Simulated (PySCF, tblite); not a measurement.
**C8H10BF: geometry, infrared bands and NMR shifts**

Aim: predict the infrared bands and NMR shifts of C8H10BF (`C#C[C@H](BF)CC=C=CC`).

The runs use tblite 0.8.0 and PySCF 2.14.0, with density-fitted response routines of our own; the level of theory stands in each step. All values are computed, except where a source is named. Atoms count from 0, in the outputs and in this text.

## Step 1: The molecule as given

20 atoms, charge 0, multiplicity 1; geometry from: force field or distance geometry start.

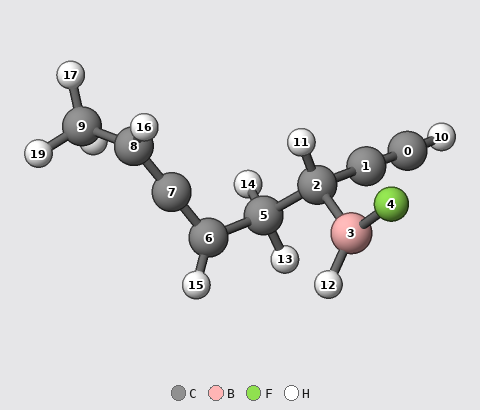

As it starts; carbon grey, boron pink, fluorine green, hydrogen white, atoms numbered.

## Step 2: Geometry optimisation with GFN2-xTB

Job settings and geometry (Å):

```
{"job": {"kind": "relax", "xc": "GFN2-xTB", "basis": "xTB"}, "charge": 0, "multiplicity": 1}
C      3.065300     2.370400    -0.490300
C      2.353500     1.437900    -0.143900
C      1.508400     0.309100     0.287700
B      2.496900    -0.855600     0.645300
F      3.120100    -0.785400     1.981500
C      0.625800    -0.008500    -0.894100
C     -0.319100    -1.120300    -0.677300
C     -1.329700    -0.841100     0.096200
C     -2.359400    -0.548400     0.855100
C     -3.522200     0.031000     0.151900
H      3.645300     3.191800    -0.808700
H      0.933500     0.585700     1.188100
H      2.363600    -1.948600     0.182600
H      1.316100    -0.335300    -1.715200
H      0.113500     0.898800    -1.275700
H     -0.262600    -2.095800    -1.057200
H     -2.260500    -0.738300     1.884100
H     -4.065600     0.793300     0.716100
H     -3.216100     0.465200    -0.846100
H     -4.211900    -0.795300    -0.083100
```

Command:

```sh
OMP_NUM_THREADS=1 python probes_run.py task.json out
```

The driver reads the jobs from task.json and runs them one after another.

What it wrote:

```text
step      E/eV     max force
  0    -763.50352    3.678
  1    -763.88145    6.895
  2    -763.86136    4.858
  3    -764.23290    1.219
  4    -764.28413    0.912
  5    -764.33911    1.645
  6    -764.37982    1.042
  7    -764.39794    0.342
  8    -764.41531    0.439
  9    -764.43046    0.531
 10    -764.44032    0.324
 11    -764.44598    0.132
 12    -764.44882    0.130
 13    -764.45090    0.137
 14    -764.45300    0.142
 15    -764.45510    0.113
 16    -764.45700    0.115
 17    -764.45892    0.122
 18    -764.46125    0.151
 19    -764.46417    0.176
 20    -764.46746    0.147
 21    -764.47086    0.148
 22    -764.47436    0.148
 23    -764.47799    0.151
 24    -764.48137    0.132
 25    -764.48405    0.130
 26    -764.48621    0.133
 27    -764.48825    0.111
 28    -764.49011    0.111
 29    -764.49167    0.095
 30    -764.49299    0.088
 31    -764.49428    0.100
 32    -764.49559    0.094
 33    -764.49685    0.082
 34    -764.49804    0.083
 35    -764.49931    0.086
 36    -764.50075    0.096
 37    -764.50218    0.108
 38    -764.50336    0.075
 39    -764.50431    0.066
 40    -764.50528    0.079
 41    -764.50640    0.082
 42    -764.50761    0.108
 43    -764.50885    0.109
 44    -764.51009    0.087
 45    -764.51120    0.091
 46    -764.51197    0.054
 47    -764.51244    0.050
 48    -764.51286    0.052
 49    -764.51340    0.086
 50    -764.51398    0.090
 51    -764.51460    0.054
 52    -764.51510    0.054
 53    -764.51560    0.061
 54    -764.51614    0.086
 55    -764.51696    0.079
 56    -764.51764    0.067
 57    -764.51824    0.066
 58    -764.51890    0.074
 59    -764.51991    0.108
 60    -764.52124    0.104
 61    -764.52252    0.100
 62    -764.52354    0.101
 63    -764.52448    0.098
 64    -764.52557    0.171
 65    -764.52728    0.139
 66    -764.53027    0.097
 67    -764.53089    0.060
 68    -764.53169    0.078
 69    -764.53233    0.048
 70    -764.53285    0.051
 71    -764.53309    0.057
 72    -764.53336    0.045
 73    -764.53360    0.044
 74    -764.53391    0.039
 75    -764.53404    0.045
 76    -764.53428    0.028
 77    -764.53449    0.037
 78    -764.53471    0.040
 79    -764.53490    0.043
 80    -764.53513    0.050
 81    -764.53542    0.049
 82    -764.53576    0.051
 83    -764.53603    0.047
 84    -764.53620    0.050
 85    -764.53636    0.032
 86    -764.53655    0.036
 87    -764.53676    0.030
 88    -764.53689    0.036
 89    -764.53700    0.030
 90    -764.53708    0.026
 91    -764.53716    0.022
 92    -764.53724    0.030
 93    -764.53735    0.039
 94    -764.53748    0.038
 95    -764.53763    0.028
 96    -764.53776    0.025
 97    -764.53787    0.027
 98    -764.53800    0.028
 99    -764.53815    0.025
100    -764.53832    0.031
101    -764.53851    0.040
102    -764.53876    0.043
103    -764.53911    0.055
104    -764.53953    0.066
105    -764.53989    0.060
106    -764.54014    0.086
107    -764.54032    0.155
108    -764.54065    0.058
109    -764.54122    0.161
110    -764.54169    0.133
111    -764.54205    0.040
112    -764.54226    0.043
113    -764.54254    0.082
114    -764.54262    0.143
115    -764.54315    0.092
116    -764.54345    0.051
117    -764.54396    0.058
118    -764.54427    0.079
119    -764.54498    0.128
120    -764.54599    0.154
121    -764.54663    0.160
122    -764.54683    0.263
123    -764.54829    0.108
124    -764.54908    0.071
125    -764.55000    0.074
126    -764.55090    0.065
127    -764.55172    0.081
128    -764.55229    0.057
129    -764.55260    0.049
130    -764.55285    0.043
131    -764.55285    0.119
132    -764.55322    0.037
133    -764.55333    0.030
134    -764.55353    0.032
135    -764.55383    0.051
136    -764.55407    0.042
137    -764.55436    0.041
138    -764.55473    0.044
139    -764.55513    0.058
140    -764.55549    0.059
141    -764.55580    0.052
142    -764.55611    0.042
143    -764.55644    0.038
144    -764.55678    0.071
145    -764.55716    0.063
146    -764.55764    0.068
147    -764.55813    0.051
148    -764.55873    0.071
149    -764.55923    0.121
150    -764.55983    0.090
151    -764.56035    0.069
152    -764.56102    0.070
153    -764.56129    0.065
154    -764.56168    0.056
155    -764.56192    0.036
156    -764.56220    0.038
157    -764.56245    0.038
158    -764.56269    0.050
159    -764.56297    0.037
160    -764.56328    0.034
161    -764.56365    0.047
162    -764.56399    0.044
163    -764.56434    0.031
164    -764.56457    0.024
165    -764.56474    0.044
166    -764.56488    0.030
167    -764.56500    0.025
168    -764.56511    0.025
169    -764.56521    0.022
170    -764.56537    0.028
171    -764.56552    0.025
172    -764.56565    0.031
173    -764.56578    0.030
174    -764.56603    0.042
175    -764.56652    0.064
176    -764.56727    0.074
177    -764.56820    0.080
178    -764.56901    0.045
179    -764.56931    0.182
180    -764.56975    0.048
181    -764.57004    0.031
182    -764.57053    0.030
183    -764.57067    0.044
184    -764.57081    0.035
185    -764.57092    0.032
186    -764.57102    0.025
187    -764.57112    0.029
188    -764.57121    0.023
189    -764.57129    0.029
190    -764.57135    0.019
191    -764.57141    0.023
192    -764.57145    0.016
193    -764.57149    0.019
194    -764.57154    0.020
195    -764.57161    0.023
196    -764.57167    0.019
197    -764.57173    0.016
198    -764.57178    0.016
199    -764.57182    0.011
200    -764.57185    0.012
201    -764.57188    0.012
202    -764.57192    0.023
203    -764.57195    0.020
204    -764.57199    0.021
205    -764.57202    0.015
206    -764.57206    0.011
207    -764.57209    0.011
208    -764.57213    0.013
209    -764.57219    0.014
210    -764.57227    0.019
211    -764.57237    0.027
212    -764.57249    0.033
213    -764.57260    0.023
214    -764.57266    0.014
215    -764.57268    0.015
216    -764.57270    0.011
217    -764.57270    0.009
```

Relaxation path: (not every step is listed) (the energy doesn't fall at every step)

```csv
step,energy from step 0 (eV),largest force (eV/Å)
0,0.0000,3.6780
1,-0.3779,6.8950
2,-0.3578,4.8580
3,-0.7294,1.2186
4,-0.7806,0.9116
5,-0.8356,1.6453
6,-0.8763,1.0418
7,-0.8944,0.3420
8,-0.9118,0.4394
28,-0.9866,0.1113
48,-1.0093,0.0515
68,-1.0282,0.0780
88,-1.0334,0.0364
108,-1.0371,0.0579
128,-1.0488,0.0574
148,-1.0552,0.0706
168,-1.0616,0.0251
188,-1.0677,0.0233
208,-1.0686,0.0132
212,-1.0690,0.0332
213,-1.0691,0.0229
214,-1.0691,0.0136
215,-1.0692,0.0149
216,-1.0692,0.0108
217,-1.0692,0.0095
```

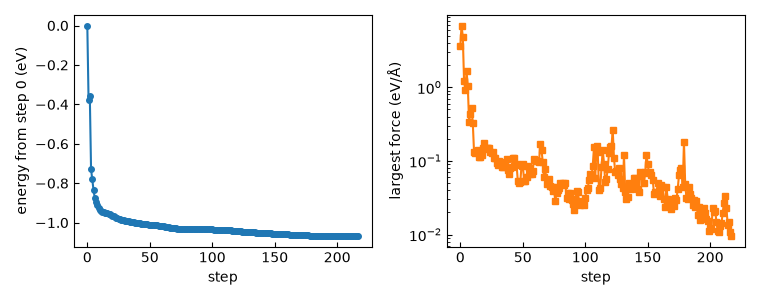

Energy and largest force along the relaxation.

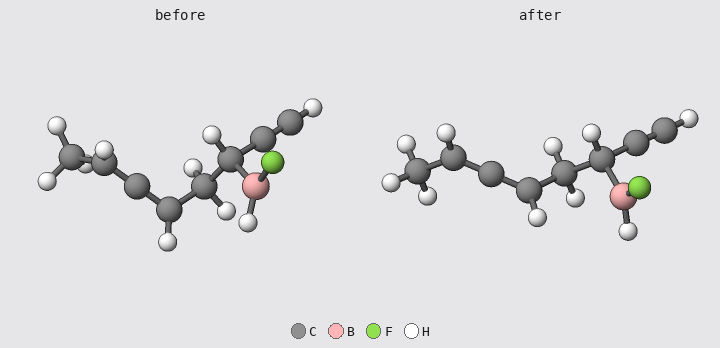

The geometry before (left) and after (right).

Close pairs (by a distance rule), those that changed most:

```csv
bond,before (Å),after (Å),change (Å)
B3–F4,1.476,1.314,-0.162
C9–H18,1.131,1.087,-0.044
C6–H15,1.048,1.085,+0.036
C2–C5,1.509,1.543,+0.034
C8–H16,1.051,1.084,+0.033
C5–H13,1.121,1.093,-0.028
C5–C6,1.475,1.503,+0.027
C0–C1,1.223,1.198,-0.026
```

The end geometry stands in the next job.

## Step 3: Harmonic vibrations with GFN2-xTB

Job settings and geometry (Å):

```
{"job": {"kind": "ir", "xc": "GFN2-xTB", "basis": "xTB"}, "charge": 0, "multiplicity": 1}
C      3.517303     2.174950    -0.578886
C      2.760802     1.349436    -0.153850
C      1.847048     0.326032     0.333010
B      2.719849    -1.005462     0.334527
F      3.354171    -1.348438     1.432967
C      0.592448     0.276774    -0.563703
C     -0.350709    -0.785071    -0.073218
C     -1.554931    -0.555495     0.351177
C     -2.766054    -0.314424     0.748975
C     -3.971742    -0.339066    -0.142024
H      4.163084     2.920314    -0.936155
H      1.543293     0.611039     1.347160
H      2.891411    -1.686535    -0.607267
H      0.897875     0.046616    -1.587975
H      0.095092     1.248560    -0.561856
H      0.053612    -1.791357    -0.058958
H     -2.956048    -0.086513     1.791371
H     -4.465060     0.632403    -0.130535
H     -3.691867    -0.581653    -1.163661
H     -4.684724    -1.081434     0.215865
```

What it wrote:

```text
mode    cm-1     km/mol
  1      28.6      0.09
  2      38.3      0.08
  3      57.1      0.07
  4      88.4      0.25
  5     127.0      0.75
  6     141.2      0.64
  7     151.5      2.73
  8     191.8      0.63
  9     198.0      1.31
 10     260.6      0.78
 11     330.2      2.77
 12     361.6      3.87
 13     416.4      0.63
 14     438.0      4.98
 15     513.4      0.82
 16     539.7      5.60
 17     635.0     35.27
 18     657.5     21.31
 19     708.0     15.80
 20     729.7     90.50
 21     840.9     13.64
 22     871.5      8.64
 23     902.7     17.80
 24     976.4      1.79
 25    1008.6     36.14
 26    1026.5      6.32
 27    1036.7     19.44
 28    1051.5     38.08
 29    1076.9      9.06
 30    1093.4      6.23
 31    1125.1      2.33
 32    1174.0      2.74
 33    1187.8     17.73
 34    1235.9     67.72
 35    1260.0     48.15
 36    1297.4     90.71
 37    1308.7    211.37
 38    1394.6      1.28
 39    1443.3      3.09
 40    1474.2      1.42
 41    1479.5      4.06
 42    1491.9      2.80
 43    2092.4     43.05
 44    2275.8     21.25
 45    2607.9    119.31
 46    2923.9     19.59
 47    2959.1     47.99
 48    2986.6     14.45
 49    2998.5     27.93
 50    3009.0     59.00
 51    3011.9     40.83
 52    3018.0     31.61
 53    3051.0     37.13
 54    3395.6      6.59
```

Which atoms move in the most intense modes:

```csv
cm⁻¹,km/mol,atoms
730,90.5,"H12 51 %, B3 40 %"
1236,67.7,"H11 20 %, H14 16 %, H16 14 %, H15 14 %"
1260,48.1,"H16 20 %, H15 17 %, H11 13 %, H13 13 %"
1297,90.7,"H14 34 %, H13 17 %, C5 15 %, B3 12 %"
1309,211.4,"B3 34 %, H11 21 %, H13 12 %, C2 12 %"
2608,119.3,H12 92 %
2959,48.0,H13 88 %
3009,59.0,H15 87 %
```

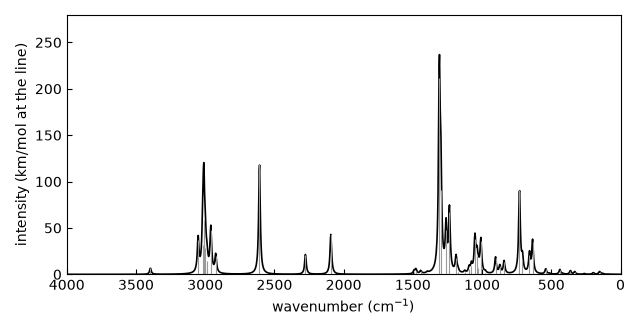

The infrared spectrum from these modes, unscaled. Lines are broadened to a width of 14 cm⁻¹ (Lorentzian).

## Step 4: Shielding tensors: PBE0/pcSseg-1

The job, as its differences from that of step 3:

```diff
@@ -1,2 +1,2 @@
-{"job": {"kind": "ir", "xc": "GFN2-xTB", "basis": "xTB"}, "charge": 0, "multiplicity": 1}
+{"job": {"kind": "nmr", "xc": "PBE0", "basis": "pcSseg-1"}, "charge": 0, "multiplicity": 1}
 C      3.517303     2.174950    -0.578886
```

With the program's defaults for keys left out, this is: GIAO PBE0/pcSseg-1 NMR shielding, non-relativistic, gas phase.

What it wrote:

```text
coarse grid: 17064 points
cycle   1  E = -434.7783924331  dE =  1.294e+00  |g| = 5.861e-01  |ddm| = 4.323e+00
cycle   2  E = -434.7548653319  dE =  2.353e-02  |g| = 7.428e-01  |ddm| = 1.172e+00
cycle   3  E = -434.8510306861  dE = -9.617e-02  |g| = 1.261e-01  |ddm| = 6.238e-01
cycle   4  E = -434.8537900240  dE = -2.759e-03  |g| = 4.709e-02  |ddm| = 1.266e-01
cycle   5  E = -434.8541770141  dE = -3.870e-04  |g| = 2.689e-02  |ddm| = 4.993e-02
cycle   6  E = -434.8543460140  dE = -1.690e-04  |g| = 3.789e-03  |ddm| = 2.181e-02
cycle   7  E = -434.8543490696  dE = -3.056e-06  |g| = 1.525e-03  |ddm| = 4.032e-03
final grid: 166200 points
cycle   8  E = -434.9203251627  dE = -6.243e-05  |g| = 8.145e-03  |ddm| = 5.220e-02
cycle   9  E = -434.9203203721  dE =  4.791e-06  |g| = 9.301e-03  |ddm| = 1.616e-02
cycle  10  E = -434.9203413449  dE = -2.097e-05  |g| = 1.960e-03  |ddm| = 8.926e-03
cycle  11  E = -434.9203423264  dE = -9.815e-07  |g| = 3.830e-04  |ddm| = 1.968e-03
cycle  12  E = -434.9203423525  dE = -2.613e-08  |g| = 2.127e-04  |ddm| = 4.030e-04
cycle  13  E = -434.9203423628  dE = -1.032e-08  |g| = 5.700e-05  |ddm| = 1.871e-04
cycle  14  E = -434.9203423636  dE = -7.778e-10  |g| = 1.265e-05  |ddm| = 5.608e-05
converged SCF energy = -434.9203423636

GIAO shielding tensors (ppm)
atom      isotropic    diamagn.    paramagn.     s11        s22        s33       span
  0 C      107.489     257.894    -150.405     32.371     39.643    250.454    218.083
  1 C      102.503     257.759    -155.257     -2.901     15.847    294.562    297.462
  2 C      158.221     250.786     -92.565    144.464    154.609    175.591     31.127
  3 B       50.001     190.087    -140.086      3.518     60.890     85.595     82.077
  4 F      177.932     461.202    -283.271    -17.235     76.661    474.368    491.603
  5 C      148.352     249.177    -100.825    132.562    145.369    167.124     34.562
  6 C       91.321     263.852    -172.531      9.363    107.635    156.966    147.603
  7 C      -28.888     261.437    -290.325    -53.237    -49.499     16.072     69.310
  8 C       93.774     261.129    -167.354      9.959    107.726    163.638    153.678
  9 C      168.392     247.409     -79.017    160.557    160.651    183.967     23.410
 10 H       30.145      33.931      -3.786     24.869     25.011     40.555     15.686
 11 H       29.436      30.734      -1.298     25.805     29.329     33.174      7.368
 12 H       26.423      28.471      -2.048     24.461     25.790     29.019      4.559
 13 H       28.960      32.115      -3.154     24.971     29.198     32.712      7.740
 14 H       29.228      33.107      -3.879     25.026     29.420     33.238      8.212
 15 H       26.711      32.440      -5.729     23.491     26.653     29.990      6.499
 16 H       26.349      32.486      -6.137     23.059     27.554     28.434      5.375
 17 H       29.850      27.869       1.981     25.826     27.728     35.997     10.172
 18 H       30.013      30.003       0.010     26.166     29.476     34.397      8.231
 19 H       29.861      26.064       3.797     25.731     27.530     36.321     10.590
```

It took 80 s on 1 thread of Arm Neoverse N1, shared host; peak memory 0.96 GiB.

The references, computed at this level on geometries of the same kind, shield at (ppm): 1H TMS 31.72, 13C TMS 186.9, 19F CFCl3 170.9, 11B BF3·OEt2 100.1. Their shielding less the atom's gives the shift. The references are single molecules in the gas phase, so shifts against H2O, NH3, PH3, H3PO4 or CFCl3 are not on the usual liquid scales and can be off by tens of ppm. Atoms listed in one row are averaged.

```csv
atoms,environment,σ (ppm),δ (ppm),δ scaled to CDCl3
C7,central carbon of an allene,-28.9,215.8,208.7
C6,terminal carbon of a cumulated C=C=C unit,91.3,95.6,91.4
C8,terminal carbon of a cumulated C=C=C unit,93.8,93.2,89.0
C1,alkyne carbon,102.5,84.4,80.5
C0,terminal alkyne carbon,107.5,79.4,75.6
C5,allylic sp3 CH2,148.4,38.6,35.7
C2,propargylic sp3 CH bonded to B,158.2,28.7,26.1
C9,allylic methyl carbon,168.4,18.5,16.2
H16,hydrogen on a terminal carbon of a cumulated C=C=C unit,26.35,5.37,5.17
H12,"hydrogen on a boron bonded to C, F",26.42,5.29,–
H15,hydrogen on a terminal carbon of a cumulated C=C=C unit,26.71,5.01,4.82
H13,hydrogen on an allylic sp3 CH2,28.96,2.76,2.70
H14,hydrogen on an allylic sp3 CH2,29.23,2.49,2.45
H11,hydrogen on a propargylic sp3 CH bonded to B,29.44,2.28,2.26
"H17, H18, H19",hydrogen on an allylic methyl carbon,29.91,1.81,1.81
H10,hydrogen on a terminal alkyne carbon,30.14,1.57,1.59
B3,"boron bonded to C, F, H",50.0,50.1,–
F4,fluorine bonded to B,177.9,-7.0,–
```

The scaled column applies a straight-line fit of computed shieldings to shifts measured in CDCl3, and one for carbons that bear F (root-mean-square error 0.16 ppm for H, 1.9 ppm for C).

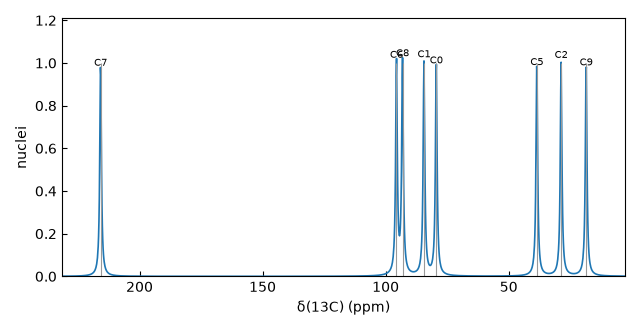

13C lines at the computed shifts, without couplings. Lines are broadened to a width of 0.79 ppm (Lorentzian).

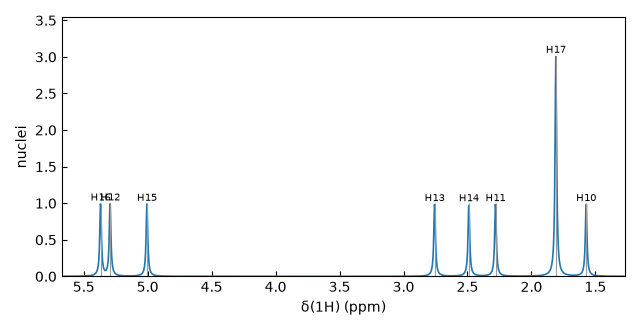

1H lines at the computed shifts, without couplings. Lines are broadened to a width of 0.02 ppm (Lorentzian).

Charges from the same density, by scheme (e):

```csv
atoms,Mulliken,IAO,Hirshfeld,ESP fit
C0,-0.41,-0.25,-0.12,-0.48
C1,0.25,-0.02,-0.03,0.07
C2,-0.41,-0.29,-0.09,-0.27
B3,0.58,0.44,0.24,0.54
F4,-0.27,-0.29,-0.12,-0.27
C5,-0.09,-0.23,-0.06,-0.06
C6,-0.27,-0.20,-0.06,-0.09
C7,0.04,0.00,-0.01,-0.24
C8,-0.27,-0.18,-0.05,0.04
C9,-0.22,-0.42,-0.11,-0.34
```

ESP fit charges:

C0 -0.48; C1 0.07; C2 -0.27; B3 0.54; F4 -0.27; C5 -0.06; C6 -0.09; C7 -0.24; C8 0.04; C9 -0.34; H10 0.32; H11 0.15; H12 -0.12; H13 0.06; H14 0.11; H15 0.12; H16 0.10; H17 0.11; H18 0.13; H19 0.11

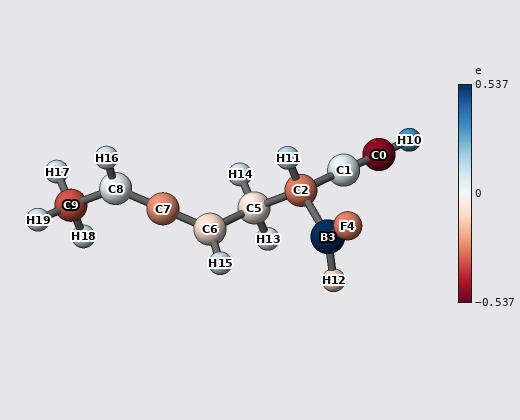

ESP fit charges, as colours on the atoms.

Mayer bond orders: C0–C1 2.49, C1–C2 1.05, C2–B3 0.88, B3–F4 1.17, C2–C5 1.00, C5–C6 1.06, C6–C7 1.93, C7–C8 1.93, C8–C9 1.06.

## Step 5: Outcome

| quantity | value |
| --- | --- |
| strongest single infrared mode (GFN2-xTB) | 1309 cm⁻¹, 211 km/mol |
| zero-point energy (GFN2-xTB) | 95.4 kcal/mol |
| 13C shifts against TMS (PBE0/pcSseg-1) | 215.8, 95.6, 93.2, 84.4, 79.4, 38.6, 28.7, 18.5 ppm |
| 1H shifts against TMS (PBE0/pcSseg-1, means over atoms taken as alike) | 5.37, 5.29, 5.01, 2.76, 2.49, 2.28, 1.81, 1.57 ppm |
| 11B shifts against BF3·OEt2 (PBE0/pcSseg-1) | 50.1 ppm |
| 19F shifts against CFCl3 (PBE0/pcSseg-1) | -7.0 ppm |

In words: Over 217 steps the energy fell by 1.069 eV; of the close pairs, B3–F4 changed most, 1.476 to 1.314 Å. No mode is imaginary among the 54: a minimum at this level. The strongest single mode, at 1309 cm⁻¹, is carried by B3, H11, H13, C2. Unscaled tight-binding wavenumbers are off by several per cent, some by more. Its intensities can rank the bands wrongly. The most deshielded carbon is C7 (central carbon of an allene), at 215.8 ppm: the central sp carbon of an allene is among the most deshielded carbons of hydrocarbons. At PBE0/pcSseg-1: The widest tensor belongs to F4: span 492 ppm, with a paramagnetic part of -283 ppm.
